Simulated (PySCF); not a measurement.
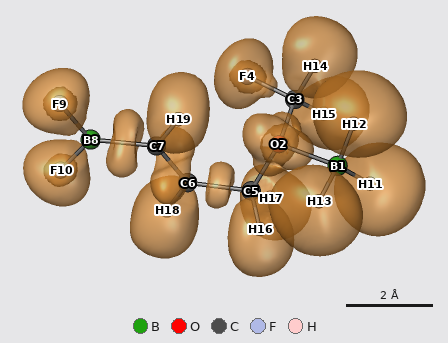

C₄H₉B₂F₃O. Isosurface of the ELF at 0.75 (orange), seen across its widest extent. Core shells and regions of very low density are left out.

Geometry: GFN2-xTB.

Theory: PBE0/pcSseg-1, SCF density, gas phase, non-relativistic (PySCF 2.14.0).

```yaml
atoms:
  - { symbol: B, position_ang: [-2.0160, 0.9079, 1.3492] }
  - { symbol: O, position_ang: [-0.8590, 0.0223, 0.4994] }
  - { symbol: C, position_ang: [-1.3390, -1.2629, 0.2971] }
  - { symbol: F, position_ang: [-0.3709, -2.0525, -0.2498] }
  - { symbol: C, position_ang: [-0.4493, 0.6808, -0.7023] }
  - { symbol: C, position_ang: [0.9738, 0.3964, -1.0672] }
  - { symbol: C, position_ang: [1.8965, -0.0890, -0.2350] }
  - { symbol: B, position_ang: [3.3594, -0.3543, -0.6610] }
  - { symbol: F, position_ang: [4.2748, -0.8271, 0.1595] }
  - { symbol: F, position_ang: [3.7978, -0.1176, -1.8842] }
  - { symbol: H, position_ang: [-2.9610, 0.9572, 0.6301] }
  - { symbol: H, position_ang: [-2.1914, 0.2762, 2.3322] }
  - { symbol: H, position_ang: [-1.4803, 1.9449, 1.5311] }
  - { symbol: H, position_ang: [-1.6032, -1.6820, 1.2725] }
  - { symbol: H, position_ang: [-2.1974, -1.2880, -0.3939] }
  - { symbol: H, position_ang: [-0.5612, 1.7530, -0.5098] }
  - { symbol: H, position_ang: [-1.1224, 0.4158, -1.5283] }
  - { symbol: H, position_ang: [1.2336, 0.6447, -2.0874] }
  - { symbol: H, position_ang: [1.6053, -0.3165, 0.7822] }
```

### Identify the bonds, lone pairs and shells in this picture.

The surface consists of one region between bonded B–C atoms (shared pairs), two regions between bonded C–C atoms (shared pairs), nine regions around hydrogen nuclei, three regions on F in which the atom's valence shell and bonds are merged and one region on O in which the atom's valence shell and bonds are merged.

Values along some short contacts:
B–F (1.32 Å): the ELF peaks at about 0.85 between the atoms; a polar covalent bond. C–C (1.33 Å): the ELF peaks at about 0.90 between the atoms (a short, multiple covalent bond).

Run time: a run of the PBE0/pcSseg-1 NMR shielding calculation behind this (19 atoms in its input) took 64 s of wall time on one thread of Intel Xeon, with a peak memory of 0.91 GiB. The host was shared with other jobs.
